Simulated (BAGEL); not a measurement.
# SiNHClF2 (SMILES [NH][Si](F)(F)Cl): UHF/STO-3G (density fitting with qzvpp-jkfit)

Aim: the vertical doublet–quartet gap of SiNHClF2 at UHF/STO-3G (density fitting with qzvpp-jkfit), from 2 runs. 

Program for the calculation: BAGEL 1.2.2.

2 further runs of the same task are left out: 2 that didn't finish.

## Step 1: Starting point

SiNHClF2: 6 atoms, total charge 0, spin state doublet. SMILES: `[NH][Si](F)(F)Cl`. The shape is that of a PBE0-D4/def2-TZVP optimisation. This is one conformer, not always the lowest.

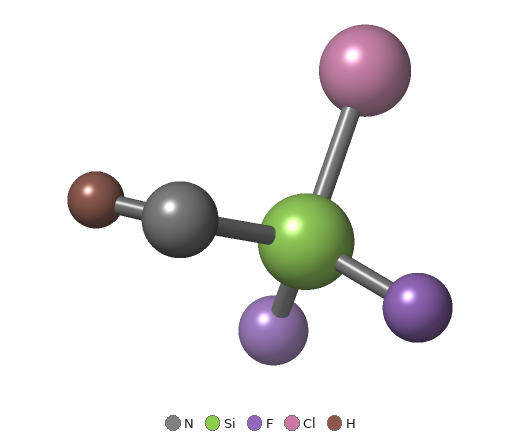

The structure, seen from a chosen angle (nitrogen grey, silicon green, fluorine purple, chlorine pink, hydrogen brown).

## Step 2: The energy at UHF/STO-3G (density fitting with qzvpp-jkfit)

Contents of input.json:

```json
{ "bagel" : [

{
  "title" : "molecule",
  "basis" : "sto-3g",
  "df_basis" : "qzvpp-jkfit",
  "angstrom" : true,
  "geometry" : [
    { "atom" : "N", "xyz" : [       0.109700,       0.566300,       1.248600 ] },
    { "atom" : "Si", "xyz" : [       0.180200,      -0.228500,      -0.277000 ] },
    { "atom" : "F", "xyz" : [      -0.800000,      -1.460700,      -0.382700 ] },
    { "atom" : "F", "xyz" : [       1.631800,      -0.788700,      -0.495900 ] },
    { "atom" : "Cl", "xyz" : [      -0.242400,       1.107700,      -1.728900 ] },
    { "atom" : "H", "xyz" : [      -0.837300,       0.739800,       1.589700 ] }
  ]
},

{
  "title" : "uhf",
  "nopen" : 1
},

{
  "title" : "print",
  "file" : "orbitals.molden",
  "orbitals" : true
}

]}
```

Run with:

```bash
$ BAGEL_NUM_THREADS=1 BAGEL input.json > input.out
```

The program printed:

```text
* using 1 threads per process

  ===============================================================
  ===============================================================

  *** Geometry ***

  { "atom" : "N", "xyz" : [      0.207303,      1.070152,      2.359512 ] },
  { "atom" : "Si", "xyz" : [      0.340529,     -0.431802,     -0.523454 ] },
  { "atom" : "F", "xyz" : [     -1.511781,     -2.760323,     -0.723198 ] },
  { "atom" : "F", "xyz" : [      3.083655,     -1.490427,     -0.937115 ] },
  { "atom" : "Cl", "xyz" : [     -0.458070,      2.093250,     -3.267147 ] },
  { "atom" : "H", "xyz" : [     -1.582268,      1.398019,      3.004098 ] },

  Number of auxiliary basis functions:      505

  Since a DF basis is specified, we compute 2- and 3-index integrals:
    o Being stored without compression. Storage requirement is 0.005 GB

  Number of basis functions:       34
  Number of electrons      :       57

    * METHOD: MOLECULE                             0.16

  *** Open-shell HF ***

  === Nuclear Repulsion ===
   306.7587697514

      * DIIS with orbital gradients will be used.

  === UHF iteration (sto-3g) ===
      0       -990.54244687          0.02974337           0.05
      1       -990.65305277          0.00523821           0.05
      2       -990.65704635          0.00131347           0.05
      3       -990.65752726          0.00048655           0.05
      4       -990.65767036          0.00009588           0.05
      5       -990.65769174          0.00007065           0.05
      6       -990.65770120          0.00006002           0.05
      7       -990.65770563          0.00003178           0.05
      8       -990.65770557          0.00001486           0.05
      9       -990.65771134          0.00000492           0.05
     10       -990.65771240          0.00000167           0.05
     11       -990.65771254          0.00000046           0.05
     12       -990.65771255          0.00000019           0.05
     13       -990.65771256          0.00000010           0.05
     14       -990.65771256          0.00000005           0.05
     15       -990.65771256          0.00000003           0.05
     16       -990.65771256          0.00000003           0.05
     17       -990.65771256          0.00000002           0.05
     18       -990.65771256          0.00000001           0.05
    * SCF iteration converged.

    * S^2 (UHF) is 0.7574

    * Permanent dipole moment:
           (    0.444700,     0.392900,    -0.578091) a.u.

    * METHOD: UHF                                  1.00

    * METHOD: PRINT                                0.00

  ===============================================================
```

Wall time 1.4 s (1 thread of Arm Neoverse V2, shared host); peak memory 0.081 GiB.

## Step 3: The quartet

Contents of input.json:

```json
{ "bagel" : [

{
  "title" : "molecule",
  "basis" : "sto-3g",
  "df_basis" : "qzvpp-jkfit",
  "angstrom" : true,
  "geometry" : [
    { "atom" : "N", "xyz" : [    0.109700,    0.566300,    1.248600 ] },
    { "atom" : "Si", "xyz" : [    0.180200,   -0.228500,   -0.277000 ] },
    { "atom" : "F", "xyz" : [   -0.800000,   -1.460700,   -0.382700 ] },
    { "atom" : "F", "xyz" : [    1.631800,   -0.788700,   -0.495900 ] },
    { "atom" : "Cl", "xyz" : [   -0.242400,    1.107700,   -1.728900 ] },
    { "atom" : "H", "xyz" : [   -0.837300,    0.739800,    1.589700 ] }
  ]
},
{
  "title" : "uhf",
  "nopen" : 3
},
{
  "title" : "print",
  "file" : "orbitals.molden",
  "orbitals" : true
}

]}
```

Run with:

```bash
$ BAGEL_NUM_THREADS=1 BAGEL input.json > input.out
```

The program printed:

```text
* using 1 threads per process

  ===============================================================
  ===============================================================

  *** Geometry ***

  { "atom" : "N", "xyz" : [      0.207303,      1.070152,      2.359512 ] },
  { "atom" : "Si", "xyz" : [      0.340529,     -0.431802,     -0.523454 ] },
  { "atom" : "F", "xyz" : [     -1.511781,     -2.760323,     -0.723198 ] },
  { "atom" : "F", "xyz" : [      3.083655,     -1.490427,     -0.937115 ] },
  { "atom" : "Cl", "xyz" : [     -0.458070,      2.093250,     -3.267147 ] },
  { "atom" : "H", "xyz" : [     -1.582268,      1.398019,      3.004098 ] },

  Number of auxiliary basis functions:      505

  Since a DF basis is specified, we compute 2- and 3-index integrals:
    o Being stored without compression. Storage requirement is 0.005 GB

  Number of basis functions:       34
  Number of electrons      :       57

    * METHOD: MOLECULE                             0.16

  *** Open-shell HF ***

  === Nuclear Repulsion ===
   306.7587697514

      * DIIS with orbital gradients will be used.

  === UHF iteration (sto-3g) ===
      0       -990.16147813          0.02935161           0.05
      1       -990.31123345          0.00962162           0.05
      2       -990.32922082          0.00262328           0.05
      3       -990.33343131          0.00140601           0.05
      4       -990.33635024          0.00057504           0.05
      5       -990.33700325          0.00026633           0.05
      6       -990.33718222          0.00011986           0.05
      7       -990.33721829          0.00005910           0.05
      8       -990.33722686          0.00002800           0.05
      9       -990.33722844          0.00001474           0.05
     10       -990.33722883          0.00000611           0.05
     11       -990.33722888          0.00000208           0.05
     12       -990.33722888          0.00000092           0.05
     13       -990.33722888          0.00000054           0.05
     14       -990.33722888          0.00000032           0.05
     15       -990.33722888          0.00000015           0.05
     16       -990.33722888          0.00000009           0.05
     17       -990.33722888          0.00000006           0.05
     18       -990.33722888          0.00000002           0.05
     19       -990.33722888          0.00000001           0.05
    * SCF iteration converged.

    * S^2 (UHF) is 3.7707

    * Permanent dipole moment:
           (    0.161663,     0.010036,    -2.460563) a.u.

    * METHOD: UHF                                  1.06

    * METHOD: PRINT                                0.00

  ===============================================================
```

Run time: 1.4 s. Hardware: 1 thread of Arm Neoverse V2, shared host; peak memory 0.081 GiB.

## Step 4: Outcome

At UHF/STO-3G (density fitting with qzvpp-jkfit):

```
                                        quantity          value
                           doublet: total energy  -990.65771 Eh
                          doublet: dipole moment         2.11 D
                                   doublet: ⟨S²⟩          0.757
                           quartet: total energy  -990.33723 Eh
                          quartet: dipole moment         6.27 D
                                   quartet: ⟨S²⟩          3.771
vertical energy of the quartet above the doublet       8.721 eV
```

At this shape the quartet lies 8.72 eV (841 kJ/mol) above the doublet. In a minimal basis such a difference can be off by several eV, whatever the method.
